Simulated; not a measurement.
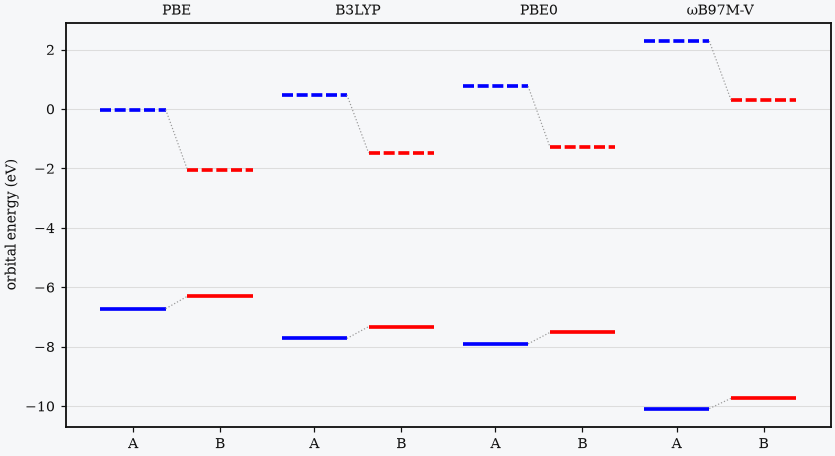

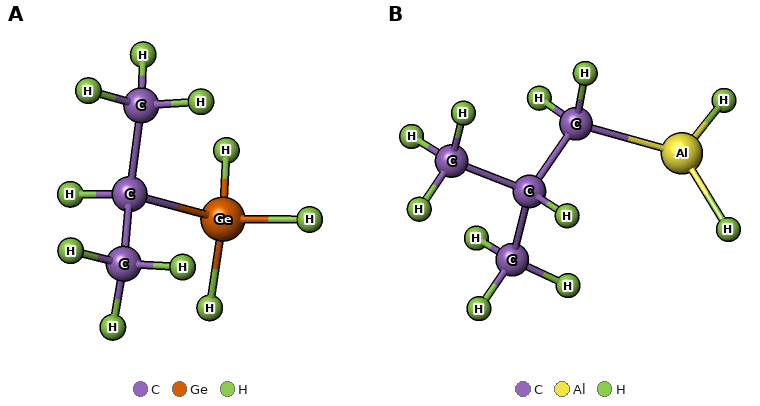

One change: A, C₃H₁₀Ge (SMILES C[CH](C)[GeH3]), becomes B, C₄H₁₁Al (SMILES CC(C)[CH2][AlH2]). GeH₃ on C is replaced by CH₄Al (bound through C). HOMO (solid) and LUMO (dashed) computed in def2-TZVPP at PBE0-D4/def2-TZVP geometries, both minima by their frequencies, gas phase. Empty levels above zero depend strongly on the basis.

What does the change do to HOMO and LUMO?

Answer. PBE: the HOMO rises by 0.42 eV, the LUMO falls by 2.02 eV, and the separation goes from 6.70 to 4.26 eV. B3LYP: the HOMO rises by 0.40 eV, the LUMO falls by 1.96 eV, and the separation goes from 8.20 to 5.84 eV. PBE0: the HOMO rises by 0.38 eV, the LUMO falls by 2.03 eV, and the separation goes from 8.67 to 6.26 eV. ωB97M-V: the HOMO rises by 0.35 eV, the LUMO falls by 1.98 eV, and the separation goes from 12.37 to 10.04 eV.

Do the functionals agree on the effect?

Answer. They agree on the direction for both levels; the HOMO shift lies between 0.35 and 0.42 eV and the LUMO shift between −2.03 and −1.96 eV, while the separations themselves differ by up to 5.8 eV between functionals.

Caveats: one conformer of each flexible molecule.
